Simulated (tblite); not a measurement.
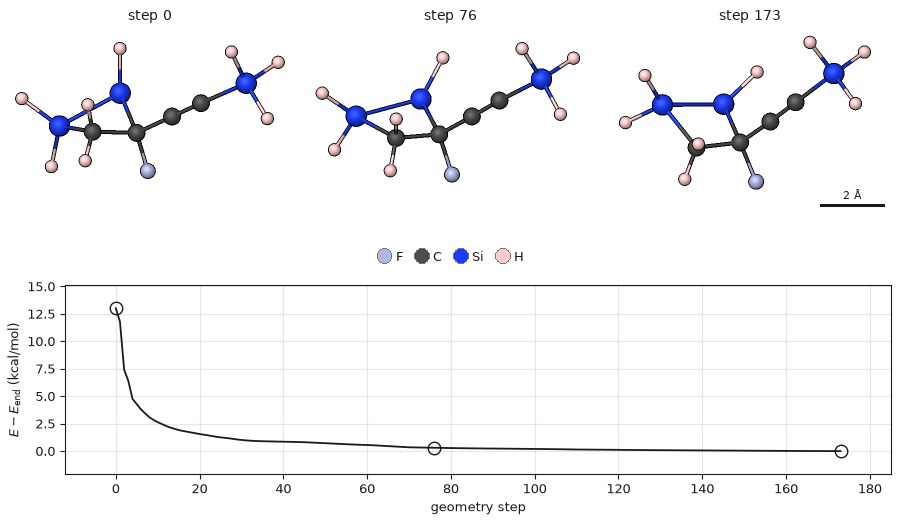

Frames of a relaxation of C$_{4}$H$_{8}$FSi$_{3}$ (multiplicity 2), marked on the history of the run. Style: ball-and-stick. Shown at a tilt.

Level of theory: tblite 0.8.0, GFN2-xTB geometry optimisation, gas phase. 

Describe the path.

Answer. The largest moves after the best rigid fit, 1.70 Å, are those of H atoms. By element the largest moves are H 1.70 Å, Si 0.84 Å, C 0.55 Å, F 0.43 Å. Near-neighbour distances that change, for instance: Si–Si 2.253 → 2.313 Å, C–F 1.356 → 1.401 Å, C–C 1.576 → 1.537 Å, C–C 1.464 → 1.432 Å. Among the angles between lasting bonds that change: Si–Si–H 110.5° → 132.2°, Si–Si–H 116.3° → 133.1°, H–Si–H 114.8° → 105.2°. The energy falls by 13.0 kcal/mol in 173 geometry steps. From step 0 to 76: an H atom moves most (0.96 Å), energy −12.7 kcal/mol. From step 76 to 173: an H atom moves most (1.07 Å), energy −0.30 kcal/mol.

```tsv
step	E − E(0), kcal/mol
0	0.00
1	-1.22
2	-5.60
3	-6.63
4	-8.26
5	-8.73
6	-9.21
7	-9.58
8	-9.93
9	-10.17
10	-10.38
19	-11.40
27	-11.85
36	-12.13
44	-12.19
53	-12.35
61	-12.48
70	-12.67
79	-12.74
87	-12.78
96	-12.81
104	-12.84
113	-12.88
122	-12.91
130	-12.94
139	-12.96
147	-12.98
156	-13.00
164	-13.01
173	-13.02
```

The GFN2-xTB geometry optimisation behind this (16 atoms in its input) took 1.6 s on one thread of Arm Neoverse V1, with a peak memory of 0.18 GiB. The host was shared with other jobs.
